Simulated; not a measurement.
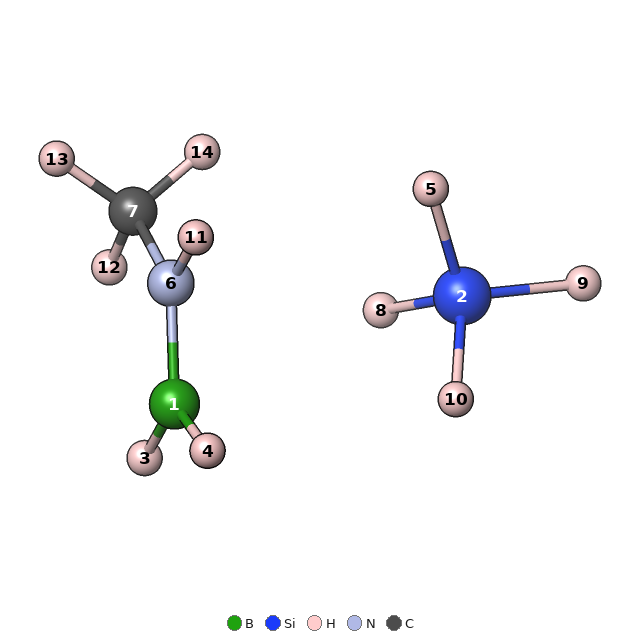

Numbered structure. Computed geometry: PBE0-D4/def2-TZVP optimisation.

Give these bond angles: H3–B1–N6, H4–B1–N6, B1–N6–C7, B1–N6–H11, C7–N6–H11, N6–C7–H12, N6–C7–H13, N6–C7–H14.

```tsv
angle	degrees
H3–B1–N6	118.9
H4–B1–N6	118.8
B1–N6–C7	127.0
B1–N6–H11	119.1
C7–N6–H11	113.8
N6–C7–H12	109.0
N6–C7–H13	111.5
N6–C7–H14	111.5
```

The PBE0-D4/def2-TZVP run behind this (14 atoms in its input) took 3 min on 4 threads of Arm Neoverse V1. The host was shared with other jobs. The program was a development build.
